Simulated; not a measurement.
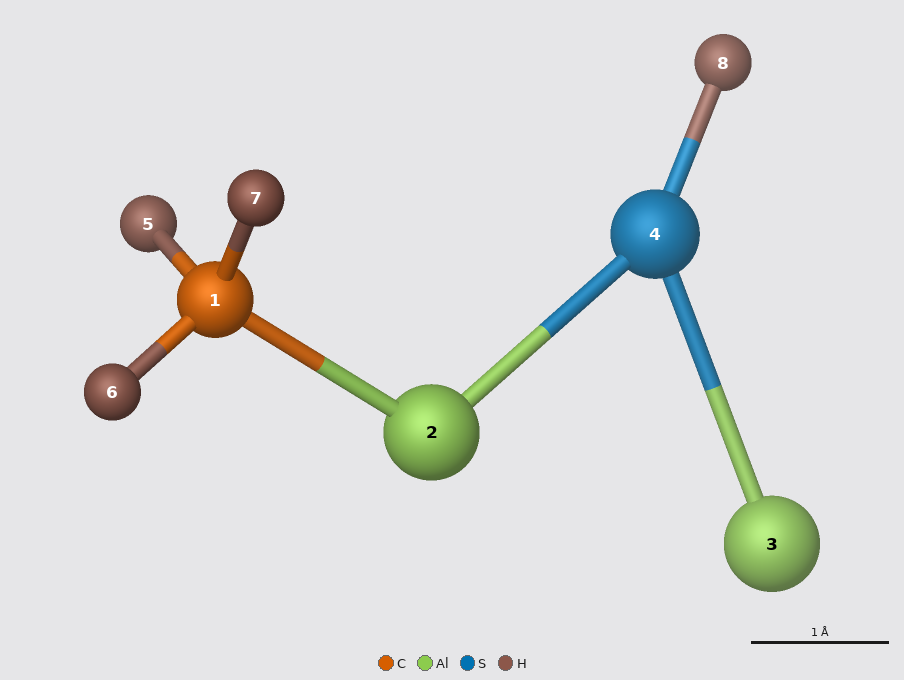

Orthographic view with a scale bar. The geometry was computed by an optimisation with PBE-D4/def2-SVP. No frequency run is at hand to confirm it as a minimum.

Give an XYZ file in the frame of the picture: x to the right, y up, z towards the viewer, origin at the mean of the atomic positions.

```xyz
8
CH4Al2S
C   -1.46  -0.01   0.68
Al   0.13  -0.98  -0.01
Al   2.63  -1.80  -1.13
S    1.77   0.47  -0.83
H   -1.95   0.55  -0.15
H   -2.22  -0.69   1.12
H   -1.16   0.74   1.44
H    2.27   1.73  -1.12
```

Timing: the run behind this (8 atoms in its input) took 15 s on 2 threads of Arm Neoverse V1. The host was shared with other jobs. The program was a development build.
